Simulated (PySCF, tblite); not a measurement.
# C5H12NPS: infrared bands, NMR shifts and electronic excitations in gas and solvents, part 2 of 3

tblite 0.8.0 and PySCF 2.14.0. Atoms count from 0.

## Step 5: Shielding tensors: PBE0/pcSseg-1

The job: settings as JSON, then the geometry in Å.

```
{"job": {"kind": "nmr", "xc": "PBE0", "basis": "pcSseg-1"}, "charge": 0, "multiplicity": 1}
C     -2.147701    -0.211312    -1.108278
P     -0.718074    -0.426623     0.008799
N     -0.761187    -1.549024     1.110576
C     -0.347150     1.288439     0.576232
C      0.973056     1.296119     1.337179
S      2.414547     0.947761     0.287369
C      2.001117    -0.731843    -0.269706
C      0.702430    -0.811026    -1.062768
H     -1.936392     0.507666    -1.914158
H     -3.011586     0.142586    -0.525782
H     -2.400073    -1.190919    -1.540028
H     -1.480408    -1.430782     1.822044
H     -0.311878     1.979950    -0.282074
H     -1.174590     1.601128     1.237256
H      0.934935     0.559622     2.156181
H      1.173459     2.284492     1.777729
H      1.943265    -1.408099     0.597554
H      2.857027    -1.041994    -0.888689
H      0.540240    -1.838920    -1.427136
H      0.721024    -0.125400    -1.924683
```

With the program's defaults for keys left out, this is: GIAO PBE0/pcSseg-1 NMR shielding, non-relativistic, gas phase.

What it wrote:

```text
coarse grid: 17184 points
cycle   1  E = -991.2642402289  dE =  1.003e+00  |g| = 6.495e-01  |ddm| = 4.103e+00
cycle   2  E = -991.1055441473  dE =  1.587e-01  |g| = 1.038e+00  |ddm| = 2.603e+00
cycle   3  E = -991.3574474697  dE = -2.519e-01  |g| = 1.762e-01  |ddm| = 1.985e+00
cycle   4  E = -991.3649398497  dE = -7.492e-03  |g| = 3.686e-02  |ddm| = 2.302e-01
cycle   5  E = -991.3652450840  dE = -3.052e-04  |g| = 1.042e-02  |ddm| = 4.790e-02
cycle   6  E = -991.3652715381  dE = -2.645e-05  |g| = 3.737e-03  |ddm| = 1.988e-02
cycle   7  E = -991.3652747016  dE = -3.164e-06  |g| = 7.656e-04  |ddm| = 4.187e-03
final grid: 155168 points
cycle   8  E = -991.4148181470  dE = -3.649e-05  |g| = 1.057e-02  |ddm| = 3.761e-02
cycle   9  E = -991.4148012727  dE =  1.687e-05  |g| = 1.363e-02  |ddm| = 2.273e-02
cycle  10  E = -991.4148443738  dE = -4.310e-05  |g| = 1.453e-03  |ddm| = 1.468e-02
cycle  11  E = -991.4148448706  dE = -4.968e-07  |g| = 3.220e-04  |ddm| = 2.078e-03
cycle  12  E = -991.4148448901  dE = -1.956e-08  |g| = 1.421e-04  |ddm| = 5.691e-04
cycle  13  E = -991.4148448948  dE = -4.702e-09  |g| = 3.054e-05  |ddm| = 1.888e-04
cycle  14  E = -991.4148448951  dE = -2.242e-10  |g| = 4.816e-06  |ddm| = 4.273e-05
converged SCF energy = -991.4148448951

GIAO shielding tensors (ppm)
atom      isotropic    diamagn.    paramagn.     s11        s22        s33       span
  0 C      162.061     256.164     -94.104    143.242    153.833    189.106     45.864
  1 P      331.809     964.998    -633.188    254.960    261.830    478.638    223.678
  2 N      230.178     319.892     -89.714    167.403    251.661    271.471    104.067
  3 C      148.452     257.242    -108.790    138.178    148.548    158.632     20.454
  4 C      156.138     248.176     -92.038    142.693    152.015    173.705     31.012
  5 S      495.127    1054.791    -559.663    399.780    475.905    609.697    209.917
  6 C      155.465     247.600     -92.136    142.949    151.533    171.913     28.964
  7 C      152.173     255.660    -103.487    141.078    153.222    162.217     21.140
  8 H       30.360      31.243      -0.883     26.168     28.540     36.370     10.202
  9 H       30.134      30.031       0.104     26.783     27.995     35.625      8.842
 10 H       30.100      29.448       0.652     26.560     27.655     36.085      9.525
 11 H       31.959      31.919       0.039     25.176     28.190     42.510     17.334
 12 H       29.802      32.669      -2.867     26.697     28.750     33.959      7.262
 13 H       29.851      32.323      -2.471     25.625     28.263     35.666     10.041
 14 H       27.820      29.807      -1.986     23.784     26.839     32.837      9.053
 15 H       29.126      28.884       0.241     22.586     27.214     37.577     14.991
 16 H       27.526      29.287      -1.761     23.258     26.696     32.625      9.367
 17 H       29.054      28.493       0.561     22.612     27.042     37.508     14.896
 18 H       29.417      30.997      -1.579     25.263     27.479     35.511     10.248
 19 H       30.087      32.105      -2.018     26.799     28.921     34.541      7.742
```

Wall time 67 s (1 thread of Arm Neoverse N1, shared host); peak memory 0.9 GiB.

The references, computed at this level on geometries of the same kind, shield at (ppm): ¹H TMS 31.27, ¹³C TMS 184.4, ¹⁵N NH3 265.7, ³¹P H3PO4 310.1, ³³S CS2 496. Their shielding less the atom's gives the shift. The references are single molecules in the gas phase, so shifts against H2O, NH3, PH3, H3PO4 or CFCl3 are not on the usual liquid scales and can be off by tens of ppm. Atoms listed in one row are averaged.

| atoms | environment | σ (ppm) | δ (ppm) | δ scaled to CDCl3 |
| --- | --- | --- | --- | --- |
| C3, C7 | sp3 CH2 bonded to P | 150.3 | 34.1 | 32.6 |
| C4, C6 | sp3 CH2 bonded to S | 155.8 | 28.6 | 23.7 |
| C0 | methyl carbon bonded to P | 162.1 | 22.3 | 21.2 |
| H14, H16 | hydrogen on an sp3 CH2 bonded to S | 27.67 | 3.59 | 3.62 |
| H15, H17 | hydrogen on an sp3 CH2 bonded to S | 29.09 | 2.18 | 2.28 |
| H13, H18 | hydrogen on an sp3 CH2 bonded to P | 29.63 | 1.63 | 1.76 |
| H12, H19 | hydrogen on an sp3 CH2 bonded to P | 29.94 | 1.32 | 1.47 |
| H8, H9, H10 | hydrogen on a methyl carbon bonded to P | 30.20 | 1.07 | 1.23 |
| H11 | hydrogen on a nitrogen bonded to P | 31.96 | -0.69 | – |
| P1 | phosphorus bonded to 3 C, N, in a 6-membered ring | 331.8 | -21.7 | – |
| N2 | nitrogen bonded to P, H | 230.2 | 35.5 | – |
| S5 | sulfide sulfur | 495 | 1 | – |

The scaled column applies a straight-line fit of computed shieldings to shifts measured in CDCl3, with any fitted terms for Cl, Br or S neighbours (root-mean-square error 0.21 ppm for H, 2.0 ppm for C).

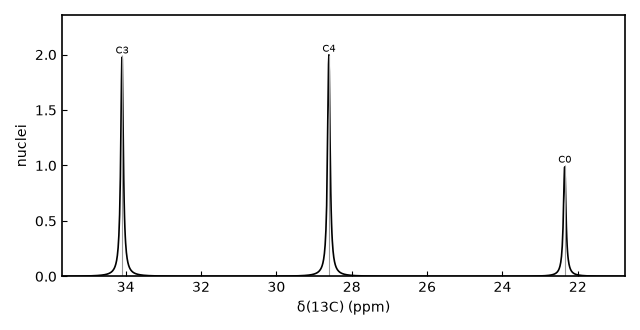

¹³C lines at the computed shifts, without couplings. Lines are broadened to a width of 0.08 ppm (Lorentzian).

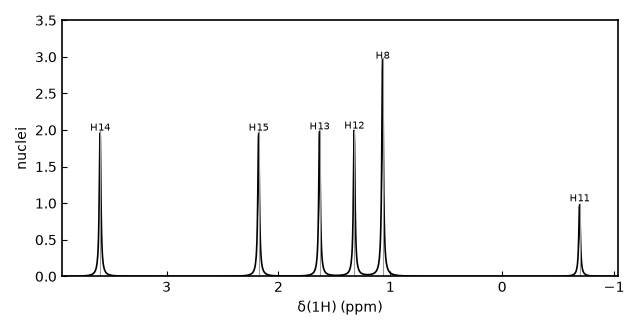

¹H lines at the computed shifts, without couplings. Lines are broadened to a width of 0.02 ppm (Lorentzian).

The run also stored atomic charges by several schemes (e):

| atoms | Mulliken | IAO | Hirshfeld | ESP fit |
| --- | --- | --- | --- | --- |
| C0 | -0.45 | -0.68 | -0.16 | -0.90 |
| P1 | 0.60 | 1.36 | 0.40 | 0.91 |
| N2 | -0.64 | -1.01 | -0.42 | -0.94 |
| C3, C7 | -0.38 | -0.50 | -0.12 | -0.20 |
| C4, C6 | -0.33 | -0.34 | -0.07 | -0.25 |
| S5 | 0.00 | 0.06 | -0.01 | -0.22 |

Mulliken charges:

C0 -0.45; P1 0.60; N2 -0.64; C3 -0.39; C4 -0.33; S5 0.00; C6 -0.33; C7 -0.37; H8 0.14; H9 0.15; H10 0.16; H11 0.17; H12 0.15; H13 0.15; H14 0.17; H15 0.16; H16 0.18; H17 0.16; H18 0.17; H19 0.15

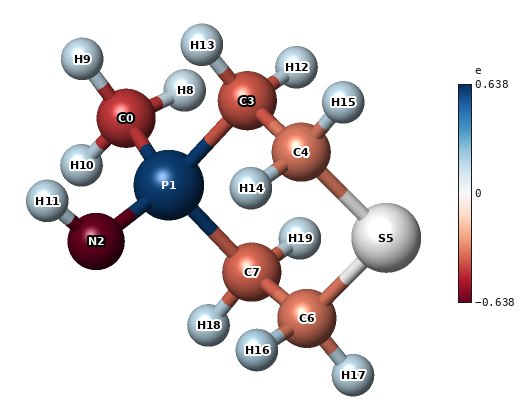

Mulliken charges, as colours on the atoms.

Mayer bond orders: C0–P1 0.94, P1–N2 1.78, P1–C3 0.87, C3–C4 1.01, C4–S5 1.01, S5–C6 1.00, C6–C7 1.01, C7–P1 0.93.

Ring of atoms P1, C3, C4, S5, C6, C7: NICS(0) -2.7, NICS(1) -2.0, NICS(1)zz 4.9 ppm (means of both faces). The ring holds saturated atoms, so no π current runs round it: these values come from its σ bonds, any local π bonds and neighbouring rings, and say nothing of aromaticity.

## Step 6: TDDFT and polarisability: wB97X-D/def2-SVPD

Same as in step 5 but for these lines:

```diff
@@ -1,2 +1,2 @@
-{"job": {"kind": "nmr", "xc": "PBE0", "basis": "pcSseg-1"}, "charge": 0, "multiplicity": 1}
+{"job": {"kind": "uv", "xc": "wB97X-D", "basis": "def2-SVPD", "ip": true, "dynamic": true}, "charge": 0, "multiplicity": 1}
 C     -2.147701    -0.211312    -1.108278
```

Level: TDDFT wB97X-D/def2-SVPD, vertical, gas phase, core orbitals frozen in the response.

What it wrote:

```text
coarse grid: 17184 points
cycle   1  E = -991.3566406490  dE =  1.232e+00  |g| = 6.139e-01  |ddm| = 7.666e+00
cycle   2  E = -991.3254203097  dE =  3.122e-02  |g| = 7.563e-01  |ddm| = 3.270e+00
cycle   3  E = -991.4559087134  dE = -1.305e-01  |g| = 6.996e-02  |ddm| = 1.819e+00
cycle   4  E = -991.4570955819  dE = -1.187e-03  |g| = 2.832e-02  |ddm| = 2.226e-01
cycle   5  E = -991.4573206865  dE = -2.251e-04  |g| = 4.845e-03  |ddm| = 8.666e-02
cycle   6  E = -991.4573287872  dE = -8.101e-06  |g| = 1.468e-03  |ddm| = 3.028e-02
final grid: 155168 points
cycle   7  E = -991.5722165460  dE = -1.145e-04  |g| = 5.057e-03  |ddm| = 1.890e-01
cycle   8  E = -991.5722206789  dE = -4.133e-06  |g| = 3.878e-03  |ddm| = 2.990e-02
cycle   9  E = -991.5722241026  dE = -3.424e-06  |g| = 8.454e-04  |ddm| = 1.446e-02
cycle  10  E = -991.5722242682  dE = -1.656e-07  |g| = 4.649e-04  |ddm| = 3.097e-03
cycle  11  E = -991.5722243281  dE = -5.990e-08  |g| = 7.851e-05  |ddm| = 2.808e-03
cycle  12  E = -991.5722243309  dE = -2.807e-09  |g| = 3.036e-05  |ddm| = 6.520e-04
cycle  13  E = -991.5722243313  dE = -4.325e-10  |g| = 1.062e-05  |ddm| = 2.575e-04
converged SCF energy = -991.5722243313

Static polarisability (au): isotropic 108.152, principal 98.888 105.762 119.806

Singlet excitations
state   eV       nm        f      main configurations
  1   5.6531    219.3   0.00030   H-1->L+1 0.61, H->L+1 0.15
  2   6.0477    205.0   0.05136   H->L 0.53, H->L+6 0.17
  3   6.3666    194.7   0.03330   H-1->L+2 0.41, H-1->L 0.33, H->L+2 0.12
  4   6.9315    178.9   0.00352   H->L+4 0.18, H->L 0.13, H->L+6 0.11
  5   6.9935    177.3   0.02279   H-1->L 0.15, H-1->L+3 0.14, H-1->L+4 0.14
  6   7.0521    175.8   0.02000   H->L+3 0.26, H-1->L+3 0.13, H->L+1 0.10
  7   7.0944    174.8   0.03020   H-2->L 0.41, H-1->L+3 0.14, H-2->L+6 0.13
  8   7.1341    173.8   0.00830   H->L+1 0.45, H-1->L+1 0.12
  9   7.2216    171.7   0.02269   H->L+2 0.19, H->L+3 0.11, H-1->L+3 0.10
 10   7.3247    169.3   0.00998   H->L+3 0.15, H->L+4 0.15, H->L+2 0.14

Triplet excitations (Tamm-Dancoff, eV): 5.2651 5.8136 6.0133 6.4961
Vertical ionisation energy (delta-SCF) = 8.1705 eV
```

Run time: 14 min. Hardware: 1 thread of Arm Neoverse N1, shared host; peak memory 1.3 GiB.

Frontier orbitals and where they lie:

| orbital | eV | atoms |
| --- | --- | --- |
| HOMO−3 | -10.57 | S5 50 %, C6 13 %, C4 13 % |
| HOMO−2 | -9.09 | N2 61 %, P1 13 %, H11 7 % |
| HOMO−1 | -8.36 | S5 59 %, N2 10 %, C4 7 % |
| HOMO | -8.11 | N2 52 %, P1 13 %, S5 10 % |
| LUMO | 2.01 | C0 17 %, S5 11 %, C3 9 % |
| LUMO+1 | 2.20 | S5 66 %, C4 5 %, C6 5 % |
| LUMO+2 | 2.44 | S5 51 %, C0 8 %, C6 5 % |

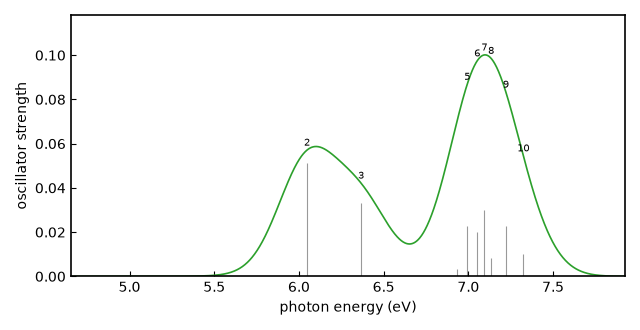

Absorption spectrum from the 10 singlet states computed; above the last one it falls off for lack of states. Lines are broadened to a width of 0.40 eV (Gaussian).

Ground-state properties from the same run:

| property | computed |
| --- | --- |
| dipole moment (D) | 3.31 |
| polarisability (Å³) | 16.03 |
| HOMO–LUMO gap (eV) | 10.12 |
| −ε(HOMO) (eV) | 8.11 |
| C6 with itself (au) | 4774 |

## Step 7: Shielding tensors: wB97X-D/pcSseg-1

Same as in step 6 but for these lines:

```diff
@@ -1,2 +1,2 @@
-{"job": {"kind": "uv", "xc": "wB97X-D", "basis": "def2-SVPD", "ip": true, "dynamic": true}, "charge": 0, "multiplicity": 1}
+{"job": {"kind": "nmr", "xc": "wB97X-D", "basis": "pcSseg-1", "pop": false}, "charge": 0, "multiplicity": 1}
 C     -2.147701    -0.211312    -1.108278
```

With the program's defaults for keys left out, this is: GIAO wB97X-D/pcSseg-1 NMR shielding, non-relativistic, gas phase.

What it wrote:

```text
coarse grid: 17184 points
cycle   1  E = -991.7372885591  dE =  1.300e+00  |g| = 6.315e-01  |ddm| = 4.036e+00
cycle   2  E = -991.7075711502  dE =  2.972e-02  |g| = 7.702e-01  |ddm| = 1.820e+00
cycle   3  E = -991.8373063559  dE = -1.297e-01  |g| = 7.386e-02  |ddm| = 1.017e+00
cycle   4  E = -991.8385492089  dE = -1.243e-03  |g| = 2.996e-02  |ddm| = 1.111e-01
cycle   5  E = -991.8387745568  dE = -2.253e-04  |g| = 4.715e-03  |ddm| = 3.521e-02
cycle   6  E = -991.8387814520  dE = -6.895e-06  |g| = 1.382e-03  |ddm| = 9.620e-03
final grid: 155168 points
cycle   7  E = -991.8962650077  dE = -2.233e-04  |g| = 5.127e-03  |ddm| = 4.800e-02
cycle   8  E = -991.8962698260  dE = -4.818e-06  |g| = 3.561e-03  |ddm| = 1.030e-02
cycle   9  E = -991.8962722518  dE = -2.426e-06  |g| = 8.929e-04  |ddm| = 4.278e-03
cycle  10  E = -991.8962724343  dE = -1.825e-07  |g| = 5.051e-04  |ddm| = 1.723e-03
cycle  11  E = -991.8962724950  dE = -6.067e-08  |g| = 9.172e-05  |ddm| = 6.937e-04
cycle  12  E = -991.8962724982  dE = -3.186e-09  |g| = 2.414e-05  |ddm| = 2.173e-04
cycle  13  E = -991.8962724985  dE = -3.108e-10  |g| = 1.224e-05  |ddm| = 7.748e-05
converged SCF energy = -991.8962724985

GIAO shielding tensors (ppm)
atom      isotropic    diamagn.    paramagn.     s11        s22        s33       span
  0 C      161.959     256.359     -94.400    143.095    154.224    188.559     45.464
  1 P      327.892     965.290    -637.398    252.451    258.908    472.318    219.867
  2 N      231.957     320.790     -88.832    171.878    252.382    271.612     99.735
  3 C      148.671     257.881    -109.211    138.554    149.092    158.366     19.812
  4 C      157.253     248.238     -90.986    144.488    153.344    173.925     29.437
  5 S      496.808    1055.073    -558.265    394.228    474.422    621.773    227.545
  6 C      156.582     247.655     -91.073    144.553    152.935    172.260     27.707
  7 C      152.363     256.224    -103.860    141.656    153.048    162.386     20.730
  8 H       30.525      31.467      -0.942     26.399     28.750     36.425     10.027
  9 H       30.231      30.097       0.134     26.852     28.093     35.747      8.894
 10 H       30.190      29.494       0.696     26.613     27.750     36.206      9.593
 11 H       32.088      32.029       0.059     25.308     28.310     42.646     17.337
 12 H       30.034      33.035      -3.000     26.912     29.019     34.172      7.260
 13 H       30.030      32.523      -2.493     25.825     28.466     35.801      9.976
 14 H       28.078      30.110      -2.032     24.089     27.027     33.117      9.027
 15 H       29.309      28.943       0.365     22.796     27.347     37.783     14.987
 16 H       27.756      29.565      -1.809     23.533     26.838     32.896      9.363
 17 H       29.236      28.551       0.685     22.811     27.176     37.720     14.910
 18 H       29.595      31.186      -1.591     25.433     27.677     35.676     10.243
 19 H       30.267      32.468      -2.200     26.951     29.122     34.729      7.778
```

Wall time 78 s (1 thread of Arm Neoverse N1, shared host); peak memory 1.1 GiB.

In short: δ C3 34.0, C4 27.6, C0 22.6, P1 -20.7, H14 3.46, H15 2.11 ppm (means over like atoms).

(Part 2 of 3 ends here.)
